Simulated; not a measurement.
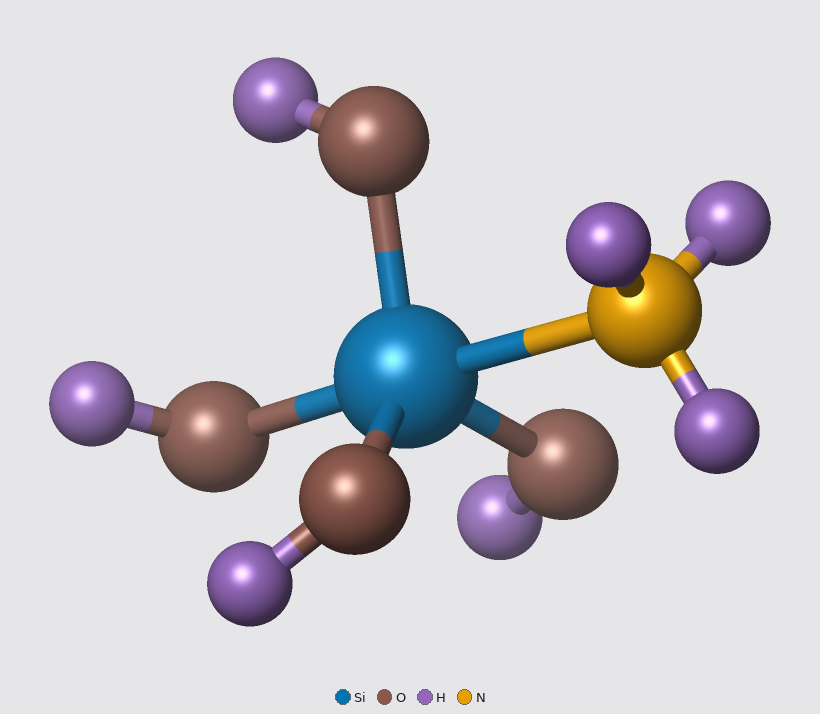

The picture comes from a calculation with the program.

Rendered structure (ball-and-stick style). Every bond is drawn as one stick, whatever its order.

Q: Give the formula.

A: H7NO4Si, 13 atoms: 7 hydrogen, 1 nitrogen, 4 oxygen and 1 silicon.

Q: Give the symmetry (Schoenflies symbol).

A: Cs.

Q: How many bonds of each kind are drawn?

A: 4 O–Si, 4 O–H, 3 N–H, 1 N–Si. Sticks follow a distance rule.

Run time: the PBE0-D4/def2-TZVP run behind this (13 atoms in its input) needed 94 s of wall time on 8 threads of Intel Xeon at 2.7 GHz. The host was shared, so the time is rough. The program was a development build.
